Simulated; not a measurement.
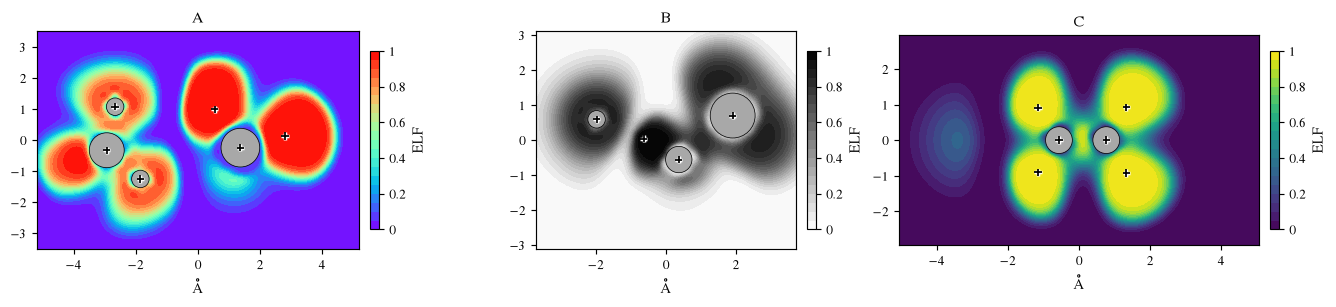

The electron localisation function of 3 systems, each on a plane through atoms (crosses mark nuclei in the plane; grey discs cover the cores).

Method: RKS PBE0-D4/def2-TZVPPD.

System 1: Cl···C$_{2}$H$_{4}$···HF (charge −1), the plane of atoms H6, C2 and H7. The product side of a reaction path; geometry: PBE0-D4/def2-TZVPD.

```yaml
atoms:
  - { symbol: Cl, position_ang: [3.0105, -0.3786, -2.0586] }
  - { symbol: C, position_ang: [0.3936, -0.0394, -0.3040] }
  - { symbol: C, position_ang: [-0.0128, -0.2698, 0.9439] }
  - { symbol: H, position_ang: [-1.6904, 0.5154, 0.1127] }
  - { symbol: F, position_ang: [-2.5806, 0.8281, 0.0299] }
  - { symbol: H, position_ang: [0.3264, -0.7822, -1.0893] }
  - { symbol: H, position_ang: [0.8678, 0.8866, -0.6049] }
  - { symbol: H, position_ang: [-0.4321, -1.2272, 1.2391] }
  - { symbol: H, position_ang: [0.1175, 0.4671, 1.7310] }
```

System 2: SiH$_{4}$···SO$_{2}$ (SMILES [SiH4].O=S=O), the plane of atoms H2, Si1 and H3. Geometry: PBE0-D4/def2-TZVP.

```xyz
8

Si   -0.0957   -0.0618   -1.4370
H     0.2089   -0.2012   -2.8857
H     1.1727   -0.0978   -0.6681
H    -0.9702   -1.1855   -1.0178
H    -0.7887    1.2302   -1.2089
O    -0.9469    0.2153    1.8166
S     0.0147    0.0700    2.8678
O     1.4050    0.0304    2.5329
```

System 3: F···CH$_{2}$BrF (charge −1), the plane of atoms Br4, C2 and H6. The product side of a reaction path; geometry: PBE0-D4/def2-TZVPD.

```yaml
atoms:
  - { symbol: F, position_ang: [-0.6236, -1.8461, 1.1901] }
  - { symbol: C, position_ang: [0.1489, 0.1795, -0.2763] }
  - { symbol: F, position_ang: [-0.5746, 0.3074, -1.4345] }
  - { symbol: Br, position_ang: [0.1104, 1.9381, 0.6505] }
  - { symbol: H, position_ang: [1.1992, 0.0747, -0.5558] }
  - { symbol: H, position_ang: [-0.2602, -0.6536, 0.4261] }
```

### Which map belongs to which system?

Panel A is system 2, SiH$_{4}$···SO$_{2}$: the plane holds Si, H, O and S. Si1···O6 (3.37 Å): the ELF dips to about 0 between them (a weak contact between the two molecules). Panel B is system 3, F···CH$_{2}$BrF: the plane holds F, C, Br and H. F1···H6 (1.46 Å): the ELF dips to about 0.30 between them. Panel C is system 1, Cl···C$_{2}$H$_{4}$···HF: the plane holds C and H. C–C (1.33 Å): the ELF peaks at about 0.95 between the atoms (a short, multiple covalent bond).

Run times: 3 timed runs behind this (PBE0-D4/def2-TZVPPD; inputs of 6 to 9 atoms) needed 1.6 to 2.8 s of wall time each, on 4 threads of Arm Neoverse V2 or virtual AMD Turin. Launch command: `dft run in.yaml --threads 4 --pin off --events-out ev --progress --plain --max-ram 9574MiB`. The hosts were shared, so the times are rough. The program was a development build.
